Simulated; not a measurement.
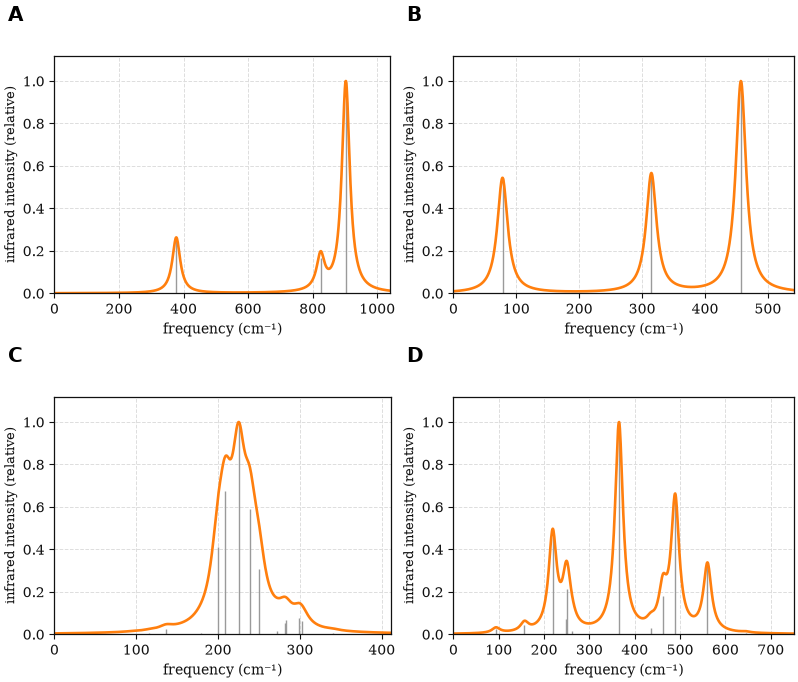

Each panel shows the infrared spectrum of the zone-centre phonons for one of these solids: CaCd₃F₈, Cmmm (No. 65), 13.1 Å³/atom; HfO₂, P4_2/nmc (No. 137), 11.0 Å³/atom; HfSnO₄, P-42_1m (No. 113), 12.4 Å³/atom; SiO₂, P4_2/nmc (No. 137), 11.5 Å³/atom.

Method: perturbation theory at the zone centre of a relaxed insulator, optical modes (intensities summed over a level), dielectric tensors and Born charges, a negative frequency is imaginary, spin-unpolarised plane waves. Level: PBEsol.

Question: Match the panels to the solids.

Answer: A is SiO₂ (strongest line at 902.7, highest clear line at 902.7 cm⁻¹); B is HfO₂ (strongest line at 457.1, highest clear line at 457.1 cm⁻¹); C is CaCd₃F₈ (strongest line at 225.0, highest clear line at 303.0 cm⁻¹); D is HfSnO₄ (strongest line at 365.2, highest clear line at 560.4 cm⁻¹).

For CaCd₃F₈, limits of the calculation: empty bands loosely converged; reference bands not vouched for.

For HfO₂, limits of the calculation: empty bands loosely converged; reference bands not vouched for.

For HfSnO₄, limits of the calculation: empty bands loosely converged; field response not settled on the k mesh; reference bands not vouched for.

For SiO₂, limits of the calculation: empty bands loosely converged; reference bands not vouched for.

Time and hardware: 4 timed runs behind this (PBEsol phonon) needed 65 s to 1.8 min of wall time each, on one NVIDIA H100 GPU, with 2 threads of AMD EPYC 7R13 (Zen 3). The hosts were shared, and the program was a development build.
